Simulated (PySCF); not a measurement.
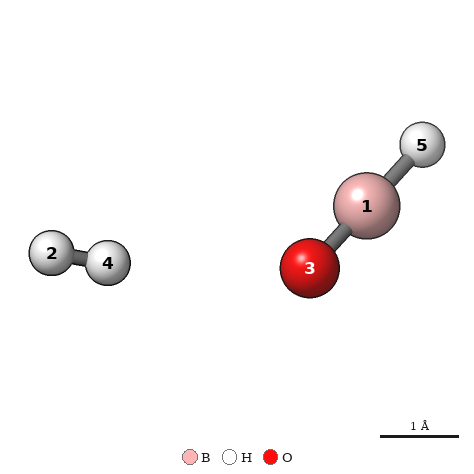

Atoms carry their numbers in the input. The computed structure is the end point of a PBE0-D4/def2-TZVP optimisation. No frequency run is at hand to confirm it as a minimum.

Q: What is the geometry at B1?

A: B1 has 2 neighbours (O3 at 1.20, H5 at 1.17 Å); the arrangement is linear.

Cost: the PBE0-D4/def2-TZVP run behind this (5 atoms in its input) took 1.8 min (wall time) on 4 threads of Arm Neoverse V2. The host was shared with other jobs.
